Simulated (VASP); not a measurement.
# Interstitial N in Co

How easily does interstitial N form in Co? The host is relaxed first, then a supercell is run with and without the defect.

Calculated with VASP 6.6.1; PBEsol, spin-polarised from a ferromagnetic start; plane waves and PAW (Co), in the first sound run; inputs show where later runs differ.

## Step 1: The host crystal

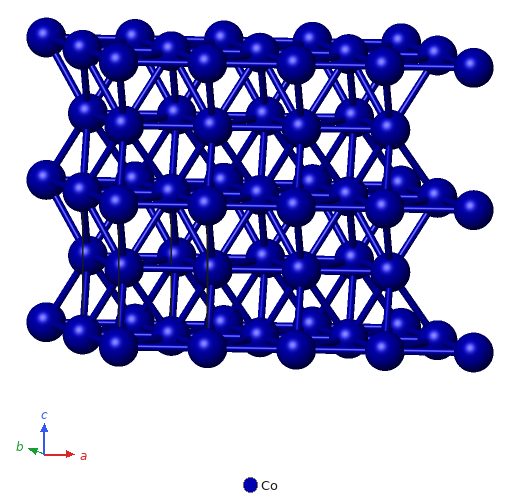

Start, viewed slightly off an axis; cobalt blue. 4×2×2 cells are drawn. Some periodic images of atoms are drawn too.

Coordinates:

```cif
data_structure
_symmetry_space_group_name_H-M 'P6_3/mmc'
_symmetry_Int_Tables_number 194
_cell_length_a 2.4532
_cell_length_b 2.4532
_cell_length_c 3.9593
_cell_angle_alpha 90.000
_cell_angle_beta 90.000
_cell_angle_gamma 120.000
_cell_volume 20.64
loop_
_atom_site_label
_atom_site_type_symbol
_atom_site_symmetry_multiplicity
_atom_site_Wyckoff_symbol
_atom_site_fract_x
_atom_site_fract_y
_atom_site_fract_z
_atom_site_occupancy
Co1 Co 2 d 0.33333 0.66667 0.75000 1
```

## Step 2: Relax the host again, on a new basis

The volume changed by more than 5 %, so the plane waves of the start no longer fit; a second relaxation removes that error.

Contents of INCAR:

```
SYSTEM = Co
PREC = Accurate
ENCUT = 400
EDIFF = 1E-06
NELM = 120
ISMEAR = 1
SIGMA = 0.15
LREAL = .FALSE.
ALGO = Normal
GGA = PS
NBANDS = 19
ISPIN = 2
MAGMOM = 2 2
LASPH = .TRUE.
LMAXMIX = 4
LORBIT = 11
LWAVE = .FALSE.
LCHARG = .FALSE.
KPAR = 8
IBRION = 2
NSW = 30
ISIF = 3
EDIFFG = -0.02
POTIM = 0.4
```

Contents of POSCAR:

```
Co
1.0
    2.4532079159      0.0000000000      0.0000000000
   -1.2266039580      2.1245403759      0.0000000000
    0.0000000000      0.0000000000      3.9593264994
Co
2
Direct
    0.0000000000      0.0000000000      0.0000000000
    0.3333333333      0.6666666667      0.5000000000
```

Contents of KPOINTS:

```
Automatic mesh
0
Gamma
15 15 8
0 0 0
```

PAW data sets: Co (PBE family, release 64).

Started as:

```bash
$ mpirun -np 8 vasp_std
```

The log of the run:

```text
[banner, memory and clock lines left out]
running    8 mpi-ranks, on    1 nodes
 distrk:  each k-point on    1 cores,    8 groups
 distr:  one band on    1 cores,    1 groups

 POSCAR found type information on POSCAR Co
 POSCAR found :  1 types and       2 ions
|                                                                             |
|           W    W    AA    RRRRR   N    N  II  N    N   GGGG   !!!           |
|           W    W   A  A   R    R  NN   N  II  NN   N  G    G  !!!           |
|           W    W  A    A  R    R  N N  N  II  N N  N  G       !!!           |
|           W WW W  AAAAAA  RRRRR   N  N N  II  N  N N  G  GGG   !            |
|           WW  WW  A    A  R   R   N   NN  II  N   NN  G    G                |
|           W    W  A    A  R    R  N    N  II  N    N   GGGG   !!!           |
|                                                                             |
|     For optimal performance we recommend to set                             |
|       NCORE = 2 up to number-of-cores-per-socket                            |
|     NCORE specifies how many cores store one orbital (NPAR=cpu/NCORE).      |
|     This setting can greatly improve the performance of VASP for DFT.       |
|     The default, NCORE=1 might be grossly inefficient on modern             |
|     multi-core architectures or massively parallel machines. Do your        |
|     Unfortunately you need to use the default for GW and RPA                |
|     calculations (for HF NCORE is supported but not extensively tested      |
|     yet).                                                                   |
|                                                                             |

|                                                                             |
|               ----> ADVICE to this user running VASP <----                  |
|                                                                             |
|     You enforced a specific xc type in the INCAR file but a different       |
|     [... a line on the potential file left out ...]
|     I HOPE YOU KNOW WHAT YOU ARE DOING!                                     |
|                                                                             |

 LDA part: xc-table for (Slater+PW92), standard interpolation
 POSCAR, INCAR and KPOINTS ok, starting setup
 FFT: planning ... GRIDC
 FFT: planning ... GRID_SOFT
 FFT: planning ... GRID
 WAVECAR not read
 entering main loop
       N       E                     dE             d eps       ncg     rms          rms(c)
DAV:   1     0.732829739962E+02    0.73283E+02   -0.65678E+03 10844   0.104E+03
DAV:   2    -0.144968166363E+02   -0.87780E+02   -0.79455E+02 10458   0.204E+02
DAV:   3    -0.178587086166E+02   -0.33619E+01   -0.32572E+01 11389   0.501E+01
DAV:   4    -0.179175268503E+02   -0.58818E-01   -0.58768E-01 13151   0.561E+00
DAV:   5    -0.179188141990E+02   -0.12873E-02   -0.12872E-02 11905   0.711E-01    0.167E+01
DAV:   6    -0.158968366395E+02    0.20220E+01   -0.86187E+00 11294   0.616E+01    0.659E+00
DAV:   7    -0.155205948804E+02    0.37624E+00   -0.12476E+00 12011   0.214E+01    0.397E+00
DAV:   8    -0.154937882435E+02    0.26807E-01   -0.15947E-02 14689   0.130E+00    0.183E+00
DAV:   9    -0.154768892040E+02    0.16899E-01   -0.27875E-03 16732   0.994E-01    0.481E-01
DAV:  10    -0.154762003369E+02    0.68887E-03   -0.53828E-04 13578   0.285E-01    0.135E-01
DAV:  11    -0.154761356365E+02    0.64700E-04   -0.49886E-05 14842   0.108E-01    0.288E-02
DAV:  12    -0.154761310275E+02    0.46090E-05   -0.51940E-06 10915   0.206E-02    0.171E-02
DAV:  13    -0.154761300761E+02    0.95137E-06   -0.17817E-06  8526   0.167E-02
   1 F= -.15476130E+02 E0= -.15476647E+02  d E =-.154761E+02  mag=     3.1645
 curvature:   0.00 expect dE= 0.000E+00 dE for cont linesearch  0.000E+00
 trial: gam= 0.00000 g(F)=  0.192E-48 g(S)=  0.184E-04 ort = 0.000E+00 (trialstep = 0.100E+01)
 search vector abs. value=  0.184E-04
 reached required accuracy - stopping structural energy minimisation
```

It took 14 s on 8 MPI ranks of Intel Xeon Platinum 8488C (Sapphire Rapids), shared host; peak memory 1.3 GiB.

Lines that name or quote the potential files are left out of all logs, and their timing lines are given in words.

Parts of OUTCAR (step 2):

```text
ion  position               nearest neighbor table
   1  0.000  0.000  0.000-   2 2.43   2 2.43   2 2.43   2 2.43   2 2.43   2 2.43
   2  0.333  0.667  0.500-   1 2.43   1 2.43   1 2.43   1 2.43   1 2.43   1 2.43

  LATTYP: Found a hexagonal cell.
 ALAT       =     2.4532079159
 C/A-ratio  =     1.6139384166

 Subroutine GETGRP returns: Found 24 space group operations
 (whereof 12 operations were pure point group operations)

The static configuration has the point symmetry D_3h.
 The point group associated with its full space group is D_6h.

 Found    135 irreducible k-points:

   k-points           NKPTS =    135   k-points in BZ     NKDIM =    135   number of bands    NBANDS=     19

   dimension x,y,z NGX =    16 NGY =   16 NGZ =   28
   dimension x,y,z NGXF=    32 NGYF=   32 NGZF=   56

   ENCUT  =  400.0 eV  29.40 Ry    5.42 a.u.   4.00  4.00  6.46*2*pi/ulx,y,z

   NELECT =      18.0000    total number of electrons

 k-points in reciprocal lattice and weights: Automatic mesh
   0.00000000  0.00000000  0.00000000       0.001
   0.06666667  0.00000000  0.00000000       0.003
   0.13333333 -0.00000000  0.00000000       0.003
   0.20000000 -0.00000000  0.00000000       0.003
   0.26666667 -0.00000000  0.00000000       0.003
   0.33333333  0.00000000  0.00000000       0.003
   0.40000000  0.00000000  0.00000000       0.003
   0.46666667  0.00000000  0.00000000       0.003
   0.06666667  0.06666667  0.00000000       0.003
[...]
0.33333333  0.26666667  0.50000000       0.007
   0.33333333  0.33333333  0.50000000       0.001

 average (electrostatic) potential at core
       1 -77.4785       2 -77.4785

 E-fermi :  10.7877

 spin component 1
 k-point     1 :       0.0000    0.0000    0.0000
  band No.  band energies     occupation
    ...
      8       8.8717      1.00000
      9       8.8717      1.00000
     10      10.0762      1.00000
     11      10.0762      1.00000
     12      10.6549      1.00878
     13      17.6197      0.00000
     14      33.1157      0.00000
     15      36.1551      0.00000
     16      36.1551      0.00000
     17      36.3833      0.00000
    ...

 k-point     2 :       0.0667    0.0000    0.0000
  band No.  band energies     occupation
    ...
      7       8.5700      1.00000
      8       8.7770      1.00000
      9       8.8210      1.00000
     10       9.3701      1.00000
     11      10.0984      1.00000
     12      11.5612     -0.00000
     13      17.6434      0.00000
     14      32.0512      0.00000
     15      34.1156      0.00000
     16      34.4651      0.00000
    ...

 k-point     3 :       0.1333   -0.0000    0.0000
  band No.  band energies     occupation
    ...
      7       8.5525      1.00000
      8       8.6882      1.00000
      9       8.7706      1.00000
     10       8.9198      1.00000
     11      10.1512      1.00000
     12      12.8426     -0.00000
     13      17.7235      0.00000
     14      29.1782      0.00000
     15      32.4258      0.00000
     16      33.1984      0.00000
    ...

 k-point     4 :       0.2000   -0.0000    0.0000
  band No.  band energies     occupation
    ...
      7       8.7342      1.00000
      8       8.8127      1.00000
      9       8.8439      1.00000
     10       9.0760      1.00000
     11      10.2100      1.00000
     12      14.2625      0.00000
     13      17.8807      0.00000
     14      26.0721      0.00000
     15      30.5588      0.00000
     16      32.4504      0.00000
    ...

 k-point     5 :       0.2667   -0.0000    0.0000
  band No.  band energies     occupation
    ...
      7       8.5682      1.00000
      8       9.2371      1.00000
      9       9.2654      1.00000
     10       9.4449      1.00000
     11      10.2596      1.00000
     12      15.7980      0.00000
     13      18.1049      0.00000
     14      23.1682      0.00000
     15      28.9265      0.00000
     16      30.7275      0.00000
    ...

 k-point     6 :       0.3333    0.0000    0.0000
  band No.  band energies     occupation
    ...
      7       8.4192      1.00000
      8       9.6644      1.00000
      9       9.8237      1.00000
     10       9.8768      1.00000
     11      10.2948      1.00002
     12      17.4273      0.00000
     13      18.0471      0.00000
     14      20.9795      0.00000
     15      27.5905      0.00000
     16      28.2671      0.00000
    ...

  Total        0.0131591      0.0131591     -0.0246243     -0.0000000      0.0000000      0.0000000
  in kB        1.0216865      1.0216865     -1.9118476     -0.0000000      0.0000000      0.0000000
  external PRESSURE =       0.0438418 kB  Pullay stress =       0.0000000 kB

  energy-cutoff  :      400.00
  volume of cell :       20.64
      direct lattice vectors                 reciprocal lattice vectors
     2.453207916  0.000000000  0.000000000     0.407629534  0.235345021  0.000000000
    -1.226603958  2.124540376  0.000000000     0.000000000  0.470690043  0.000000000
     0.000000000  0.000000000  3.959326499     0.000000000  0.000000000  0.252568208

 POSITION                                       TOTAL-FORCE (eV/Angst)
 -----------------------------------------------------------------------------------
      0.00000      0.00000      0.00000        -0.000000      0.000000      0.000000
     -0.00000      1.41636      1.97966         0.000000      0.000000      0.000000
 -----------------------------------------------------------------------------------
    total drift:                                0.000000     -0.000000     -0.000000

  FREE ENERGIE OF THE ION-ELECTRON SYSTEM (eV)
  ---------------------------------------------------
  free  energy   TOTEN  =       -15.4761300761 eV

  energy  without entropy=      -15.4776816468  energy(sigma->0) =      -15.47664727

 reached required accuracy - stopping structural energy minimisation

 total charge
# of ion       s       p       d       tot
------------------------------------------
    1        0.511   0.570   7.290   8.371
    2        0.511   0.570   7.290   8.371
--------------------------------------------------
tot          1.023   1.141  14.580  16.743

 magnetization (x)
# of ion       s       p       d       tot
------------------------------------------
    1       -0.015  -0.050   1.653   1.588
    2       -0.015  -0.050   1.653   1.588
--------------------------------------------------
tot         -0.030  -0.101   3.306   3.175

[... 6 further parts left out ...]
```

CONTCAR:

```
Co
   1.00000000000000
     2.4532079159000002    0.0000000000000000    0.0000000000000000
    -1.2266039580000001    2.1245403759000001    0.0000000000000000
     0.0000000000000000    0.0000000000000000    3.9593264993999999
  Co
     2
Direct
     0.0000000000000000    0.0000000000000000    0.0000000000000000
     0.3333333332999970    0.6666666667000030    0.5000000000000000
```

The magnetic state follows from one typed start and may not be the lowest. The PAW data sets were made with PBE, which is usual practice but a small mismatch for other functionals. The run keeps the 24 symmetry operations of its start, so it cannot find a distortion of lower symmetry.

Little changed from the start: no atom moved by 0.005 Å and no cell edge by 0.1 %.

This step gave:

| Quantity | Value |
| --- | --- |
| electronic steps | 13 |
| electrons | 18 |
| free energy (TOTEN) | -15.48 eV |
| energy at zero smearing | -15.48 eV |
| Fermi energy | 10.79 eV |
| moment of the cell, from the last line of the log | 3.16 μB |
| metallic | yes |

Spin moment in the PAW sphere by atom:

| atom | spin moment in the PAW sphere (μB) |
| --- | --- |
| Co1 | 1.59 |
| Co2 | 1.59 |

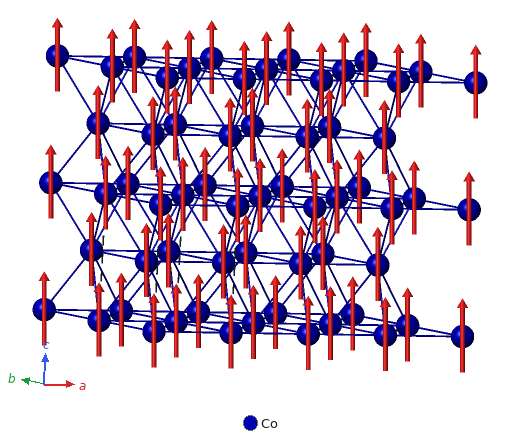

Spin moment in the PAW sphere as arrows, the longest 1.59 μB. Up and down stand for the sign. Arrows give size and sign along the axis of quantisation, drawn up and down the page. 4×2×2 cells are drawn. Some periodic images of atoms are drawn too.

The start already met the threshold, so nothing moved.

(Continued in part 2 of 4.)

[Lines on the potential files, build, host, timing and source positions are cut from VASP's logs without a mark.]

[Logs are printed without paths, hosts, clocks, repeated set-up lines and the standing remarks that a program may print on its own settings, such as how far it seeks lower states.]

[Hosts, paths, dates, database ids (printed as entryN), source tags and the programs' standing remarks are cut or masked in the printed files.]

[Runs that stopped without an error message from VASP are left out.]

[In band tables of VASP the shares of atoms and orbitals are scaled to a sum of 1 inside the atoms' spheres.]
